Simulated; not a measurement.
# Simulated STM of V(110)-(2x1) missing row, part 2 of 3

What would an STM show on V(110)-(2x1) missing row at several biases?

Plane-wave DFT, PBE-D3(BJ), built-in PAW (the session's first sound run).

So far. Step 2 (Relaxation): The work function of the upper face is 3.66 eV.

### Step 3. Band densities for the images

This step: plane-wave DFT, PBE-D3(BJ), built-in PAW; Tersoff-Hamann images.

In the Tersoff-Hamann model the current follows the density of the states between the Fermi level and the bias, at the tip's place. That density is a faint tail, so the mesh is dense, empty bands are added and converged tightly, and narrow windows give the spectrum.

File input.yaml:

```yaml
crystal:
  lattice:
    - [5.2307934389, 0.0, 0.0]
    - [0.8717989065, 2.4658196744, 0.0]
    - [0.0, 0.0, 23.4063874376]
  atoms:
    - { symbol: V, position: [0.0, 0.0, 0.3631487355] }
    - { symbol: V, position: [0.5, 0.0, 0.3631487355] }
    - { symbol: V, position: [0.25, 0.5, 0.4543829118] }
    - { symbol: V, position: [0.75, 0.5, 0.4543829118] }
    - { symbol: V, position: [-0.000681094, 0.0238030856, 0.5417446887] }
    - { symbol: V, position: [0.500681094, -0.0238030856, 0.5417446887] }
    - { symbol: V, position: [0.25, 0.5, 0.6164290823] }
kpoints:
  mp_grid: { grid: [12, 24, 1] }
hamiltonian:
  xc: pbe
  dispersion: d3bj
scf:
  occupations: { method: fermi_dirac, width: 0.05 }
  convergence: { dr2_threshold: 1.0e-09 }
  n_extra_bands: 17
efield:
  axis: 3
  dipole_correction: true
  ramp_position: 0.97
  ramp_width: 0.06
output:
  band_densities:
    - { e_range: [-0.1, 0] }
    - { e_range: [-0.5, 0] }
    - { e_range: [-1.0, 0] }
    - { e_range: [0, 0.1] }
    - { e_range: [0, 0.5] }
    - { e_range: [0, 1.0] }
    - { e_range: [-2.0, -1.8] }
    - { e_range: [-1.8, -1.6] }
    - { e_range: [-1.6, -1.4] }
    - { e_range: [-1.4, -1.2] }
    - { e_range: [-1.2, -1.0] }
    - { e_range: [-1.0, -0.8] }
    - { e_range: [-0.8, -0.6] }
    - { e_range: [-0.6, -0.4] }
    - { e_range: [-0.4, -0.2] }
    - { e_range: [-0.2, 0.0] }
    - { e_range: [0.0, 0.2] }
    - { e_range: [0.2, 0.4] }
    - { e_range: [0.4, 0.6] }
    - { e_range: [0.6, 0.8] }
    - { e_range: [0.8, 1.0] }
    - { e_range: [1.0, 1.2] }
    - { e_range: [1.2, 1.4] }
    - { e_range: [1.4, 1.6] }
    - { e_range: [1.6, 1.8] }
    - { e_range: [1.8, 2.0] }
  band_residual_tolerance: 0.0001
  dos: { projected: true, e_range: [-5, 4] }
  write_potential: true
  write_density: true
  volumetric_format: npy
```

Started as:

```
dft run input.yaml --threads 2 --pin off --max-ram 3072MiB --backend cpu --events-out ev --progress --plain --runs-dir out
```

Numbers of over 12 decimals in the logs are rounded to 6 here.

The log of the run:

```text
[...]
Crystal: 7 atoms, lattice volume = 301.900 Å³
Basis set: ecut = 420 eV, 5893 PW (Γ)
Bands: 63, of which v1, the nominal top of the filled ones, is band 46 counted from 1 (45 counted from 0)
Symmetry: 2 space group operations
[...]
k-points: 146 of 288
[...]
SCF iter   1: F=—  HF=-20385.395422 eV  |F-HF|=—  |Δ(HF+E_count)|=         —  Δρ=2.43e-2  dr2=1.76e1  ethr=1.77e-3  p=0.106 e·Å  D=6.34e-2 V/Å  ΔV_dip=-1.48 eV  dr2_dipole=7.09e0  V_vac-E_F(+/−)=3.41/4.90 eV  ⟨swp⟩=8.3  Hψ=39579  notcnv=0  defer=147
[...]
SCF iter  12: F=-20385.212109 eV  HF=-20385.212109 eV  |F-HF|=1.60e-10  |Δ(HF+E_count)|=  7.97e-10  Δρ=1.52e-7  dr2=1.15e-10  ethr=1.10e-12  p=0.083 e·Å  D=4.98e-2 V/Å  ΔV_dip=-1.16 eV  dr2_dipole=7.87e-13  V_vac-E_F(+/−)=3.66/4.83 eV  ⟨swp⟩=15.4  Hψ=31487  notcnv=0
SCF 1 converged in 12 iterations: F = -20385.212109 eV  dr2 = 1.15e-10
[...]
NSCF: frozen V_eff on 44 k-points
efield: sawtooth ramp at fractional position 0.9700 (kept from the solve that this one continues, or follows in the run), width 0.0600; the density the first Hamiltonian is built on has a dipole p = 0.083 e·Å; the dipole correction subtracts the counter field D = 4.98e-2 V/Å, which shifts the + side's vacuum level by -1.16 eV against the − side's; the planar-averaged density in the ramp window peaks in size at 3.7e-6 e/Å³
[...]
SCF converged after 12 iterations
Free energy (F): -20385.212109 eV
[...]
Internal energy: -20385.109377 eV  (E = F + TS)
E sigma→0 (E₀):  -20385.160743 eV
Entropy (-TS):   -0.102732 eV (-14.676 meV/atom)
Fermi energy:    2.440674 eV
Dipole field:    D = 0.049757 V/Å  (p = 0.083015 e·Å, saw-weighted, corrected)
Work function:   Φ+ = 3.6621 eV   Φ− = 4.8267 eV
[...]
--- Band table (eV; the first three rows and the last of 146) ---
  k-point 0: bands = [... 42 lower, 2.1396, 2.2910, 2.4886, 2.6188, 2.7316, 3.1084, 3.2751, 3.5289, ... 13 higher]
  k-point 1: bands = [... 42 lower, 2.1391, 2.2937, 2.4505, 2.6296, 2.7182, 3.0262, 3.2653, 3.4397, ... 13 higher]
  k-point 2: bands = [... 42 lower, 2.1239, 2.2499, 2.4038, 2.6121, 2.7216, 2.8556, 3.0956, 3.3415, ... 13 higher]
  k-point 145: bands = [... 42 lower, 1.9806, 2.1992, 2.5610, 2.6089, 2.7314, 2.9120, 3.3260, 3.5928, ... 13 higher]
--- Band densities, each state counted as filled ---
  window                                       electrons  max residual (eV)  cut levels
  e_range: [-0.1, 0]                            1.375000             4.7e-6           0
  e_range: [-0.5, 0]                            7.326389             4.7e-6           0
  e_range: [-1, 0]                             13.743056             4.7e-6           0
  e_range: [0, 0.1]                             1.145833             2.2e-5           0
  e_range: [0, 0.5]                             4.743056             4.4e-5           0
  e_range: [0, 1]                               8.611111             4.8e-5           0
  e_range: [-2, -1.8]                           1.312500             3.9e-6           0
  e_range: [-1.8, -1.6]                         1.451389             3.8e-6           0
  e_range: [-1.6, -1.4]                         1.777778             3.8e-6           0
  e_range: [-1.4, -1.2]                         2.361111             3.5e-6           0
  e_range: [-1.2, -1]                           3.159722             3.8e-6           0
  e_range: [-1, -0.8]                           2.486111             3.7e-6           0
  e_range: [-0.8, -0.6]                         2.291667             3.8e-6           0
  e_range: [-0.6, -0.4]                         3.215278             3.8e-6           0
  e_range: [-0.4, -0.2]                         3.111111             3.9e-6           0
  e_range: [-0.2, 0]                            2.638889             4.7e-6           0
  e_range: [0, 0.2]                             2.250000             3.1e-5           0
  e_range: [0.2, 0.4]                           1.527778             3.1e-5           0
  e_range: [0.4, 0.6]                           1.645833             4.6e-5           0
  e_range: [0.6, 0.8]                           1.409722             4.8e-5           0
  e_range: [0.8, 1]                             1.777778             4.6e-5           0
  e_range: [1, 1.2]                             2.125000             4.9e-5           0
  e_range: [1.2, 1.4]                           1.868056             4.2e-5           0
  e_range: [1.4, 1.6]                           2.125000             3.8e-5           0
  e_range: [1.6, 1.8]                           2.423611             3.5e-5           0
  e_range: [1.8, 2]                             2.416667             3.4e-5           0
```

The job ended after 4.5 min (2 threads of Arm Neoverse V1, shared host; peak memory 2.7 GiB).

The column dr2 measures how far the density is from self-consistency, as an energy; F and HF (Harris–Foulkes) agree once it is small.

Numbers from this step:

```yaml
energy_at_zero_smearing: -20385.1607 eV
work_function_upper_face: 3.662 eV
work_function_lower_face: 4.827 eV
dipole_along_the_normal: 0.08302 e·Å
decay_constant_at_minus_0p1_v: 0.9783 Å⁻¹
decay_constant_at_minus_0p5_v: 0.9845 Å⁻¹
decay_constant_at_minus_1_v: 1.013 Å⁻¹
decay_constant_at_plus_0p1_v: 0.9863 Å⁻¹
decay_constant_at_plus_0p5_v: 0.9709 Å⁻¹
decay_constant_at_plus_1_v: 0.9377 Å⁻¹
step_between_the_vacuum_levels: -1.165 eV
```

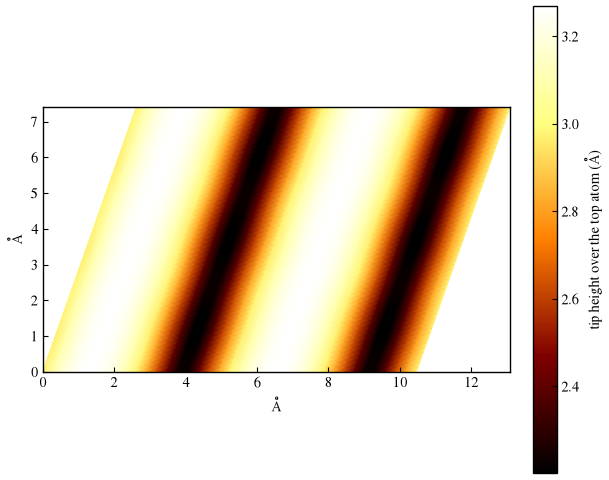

Tip height over the top atom over a1 and a2. Constant current at the density 8.831e-05 e/Å^3, sample bias +0.1 V. The cell is repeated, with its origin at the lower left corner.

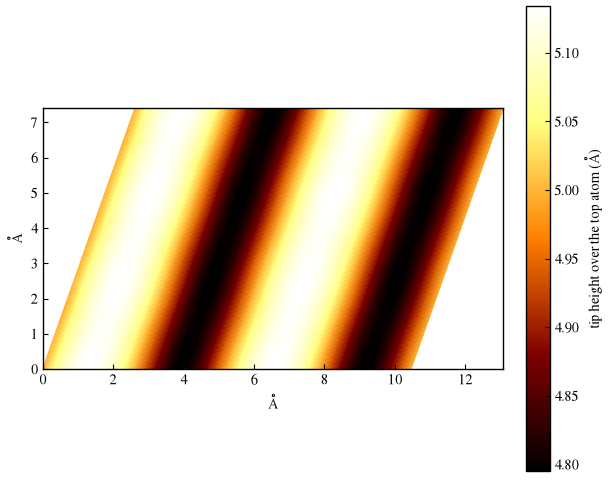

Tip height over the top atom over a1 and a2. Constant current at the density 9.934e-06 e/Å^3, sample bias +0.5 V. The cell is repeated, with its origin at the lower left corner.

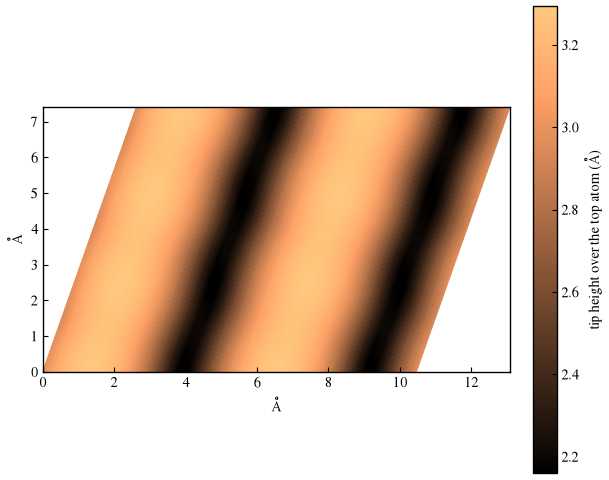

Tip height over the top atom over a1 and a2. Constant current at the density 1.265e-03 e/Å^3, sample bias +1 V. The cell is repeated, with its origin at the lower left corner.

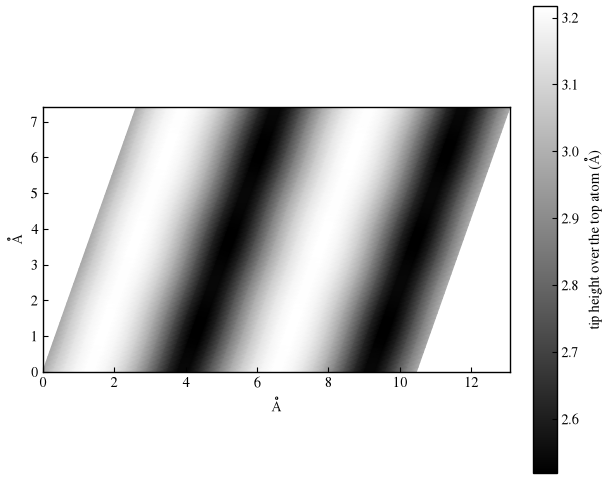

Tip height over the top atom over a1 and a2. Constant current at the density 6.127e-04 e/Å^3, sample bias -1 V. The cell is repeated, with its origin at the lower left corner.

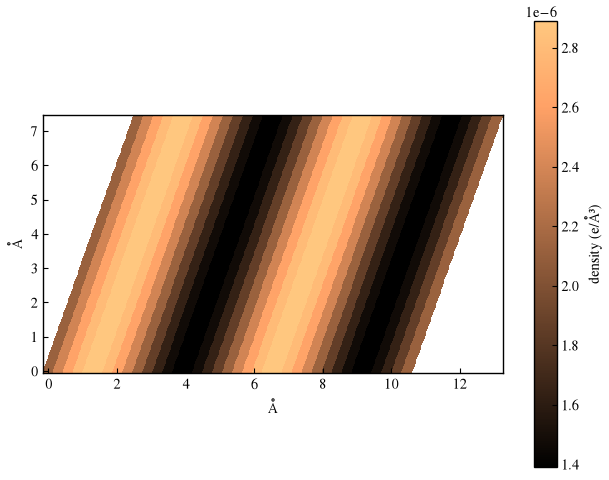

Density over a1 and a2. Constant height 5 Å over the top atom, sample bias -0.1 V. The cell is repeated, with its origin at the lower left corner.

Local density of states 4 A over the top atom against energy, zero at the Fermi level; values in e/(Å³ eV):

```csv
energy (eV),mean over the cell,over V (atom 7)
-1.90,6.0e-6,7.3e-6
-1.70,1.2e-5,1.2e-5
-1.50,1.2e-5,1.3e-5
-1.30,2.1e-5,2.9e-5
-1.10,2.4e-5,3.3e-5
-0.90,1.9e-5,2.3e-5
-0.70,3.9e-5,5.2e-5
-0.50,8.6e-5,1.2e-4
-0.30,1.2e-4,1.6e-4
-0.10,1.5e-4,2.2e-4
-0.05,1.6e-4,2.4e-4
0.05,1.3e-4,1.9e-4
0.10,1.5e-4,2.3e-4
0.30,1.1e-4,1.6e-4
0.50,1.7e-4,2.3e-4
0.70,2.0e-4,2.9e-4
0.90,3.7e-4,5.7e-4
1.10,7.2e-4,0.00100
1.30,5.3e-4,7.6e-4
1.50,5.6e-4,7.5e-4
1.70,7.5e-4,9.7e-4
1.90,6.4e-4,8.9e-4
```

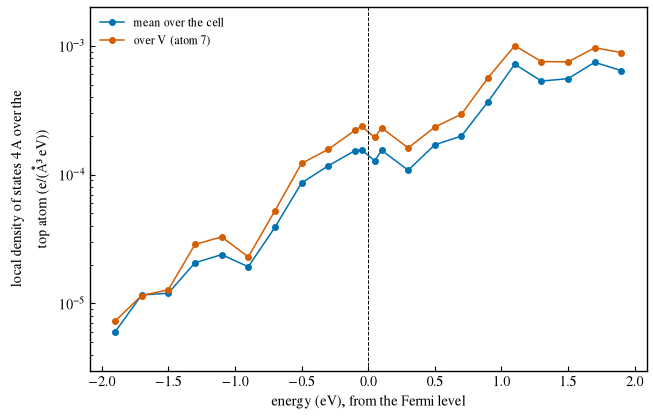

Local density of states 4 A over the top atom against energy.

States from 0 to 1 eV. The planar mean of the window's density by height over the top atom:

```csv
height over the top atom (Å),planar mean of the window's density (e/Å³)
1.50,0.0157
1.75,0.0108
2.00,0.00722
2.25,0.00474
2.50,0.00308
2.75,0.00198
3.00,0.00127
3.25,8.0e-4
3.50,5.1e-4
3.75,3.2e-4
4.00,2.0e-4
4.25,1.2e-4
4.50,7.8e-5
4.75,4.8e-5
5.00,3.0e-5
5.25,1.8e-5
5.50,1.1e-5
5.75,6.9e-6
6.00,4.3e-6
6.25,2.6e-6
6.50,1.6e-6
6.75,9.9e-7
7.00,6.0e-7
```

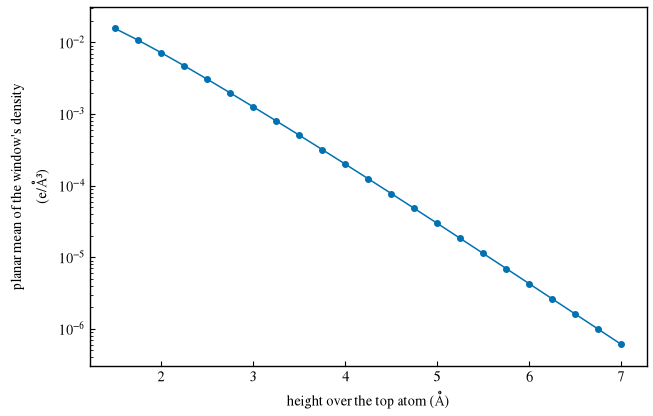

Planar mean of the window's density against height over the top atom.

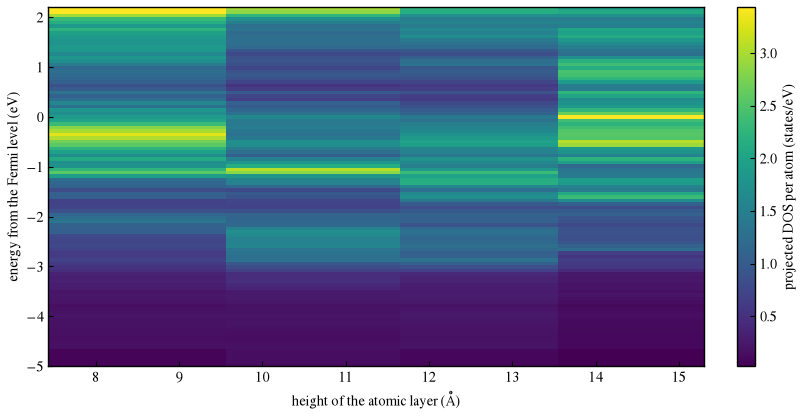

Projected DOS per atom over height of the atomic layer and energy from the Fermi level. Layers: V2 V2 V2 V from below.

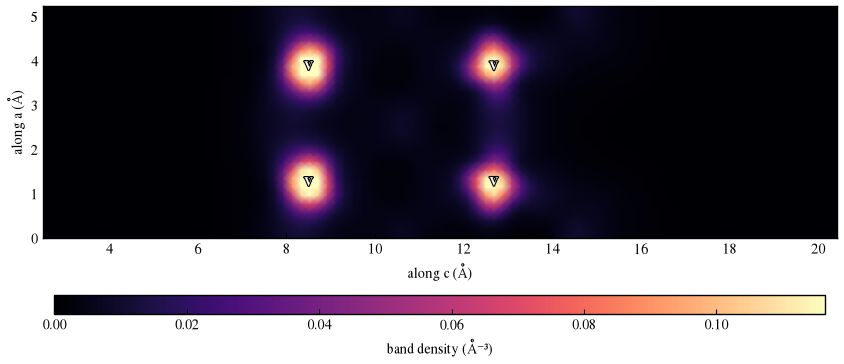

Band density in the ca plane at fractional y = 0.000, with atoms of V within 0.2 Å of it. The map starts off the cell's origin, so that atoms lie inside it. The far vacuum is left out of the map.

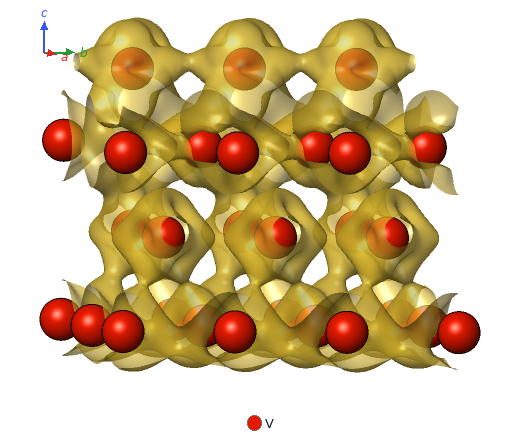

Surface of band density = 0.0091 Å⁻³, which holds about 70 % of the integral of its size. 1×3×1 cells are drawn.

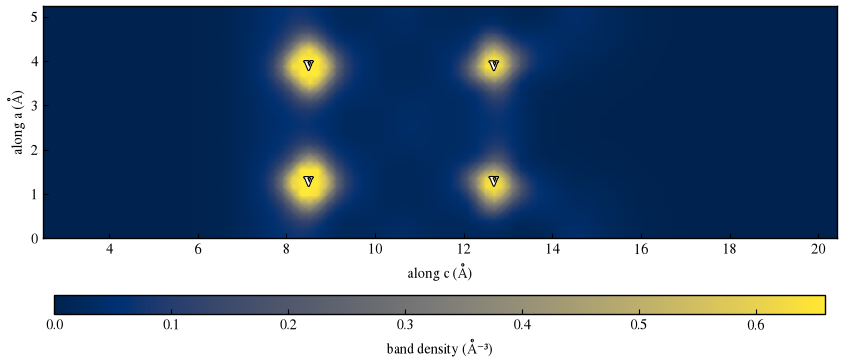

Band density in the ca plane at fractional y = 0.000, with atoms of V within 0.2 Å of it. The map starts off the cell's origin, so that atoms lie inside it. The far vacuum is left out of the map.

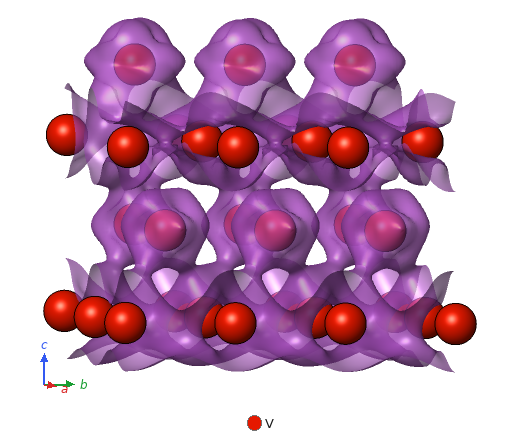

Surface of band density = 0.047 Å⁻³, which holds about 70 % of the integral of its size. 1×3×1 cells are drawn.

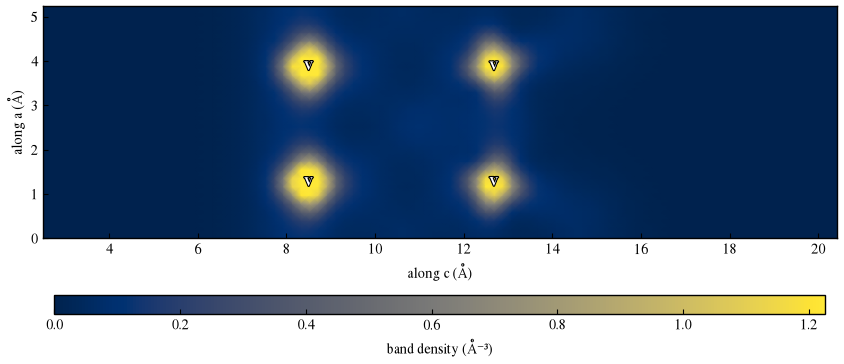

Band density in the ca plane at fractional y = 0.000, with atoms of V within 0.2 Å of it. The map starts off the cell's origin, so that atoms lie inside it. The far vacuum is left out of the map.

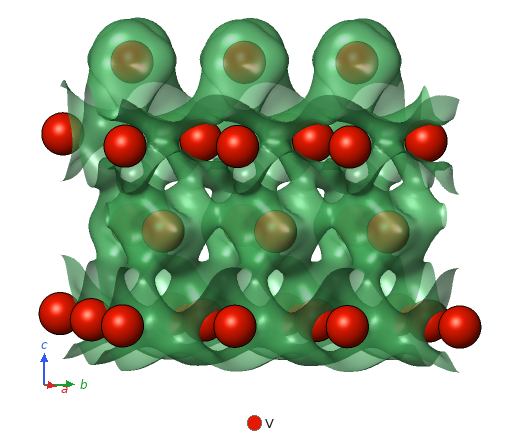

Surface of band density = 0.088 Å⁻³, which holds about 70 % of the integral of its size. 1×3×1 cells are drawn.

By hand: a state at energy E under a flat barrier decays with κ = 0.512 √(barrier in eV) Å⁻¹. For the window at +0.1 V the mean barrier is 3.66 − (+0.05) = 3.61 eV, so κ = 0.97 Å⁻¹ for states at the zone centre; the fit gives 0.99 Å⁻¹. The two agree.

Over the biases and setpoints the corrugation runs from 0.25 to 1.2 Å.

(Continued in part 3 of 3.)

[Logs are printed without paths, hosts, clocks, repeated set-up lines and the standing remarks that a program may print on its own settings, such as how far it seeks lower states.]

[Hosts, paths, dates, database ids (printed as entryN), source tags and the programs' standing remarks are cut or masked in the printed files.]
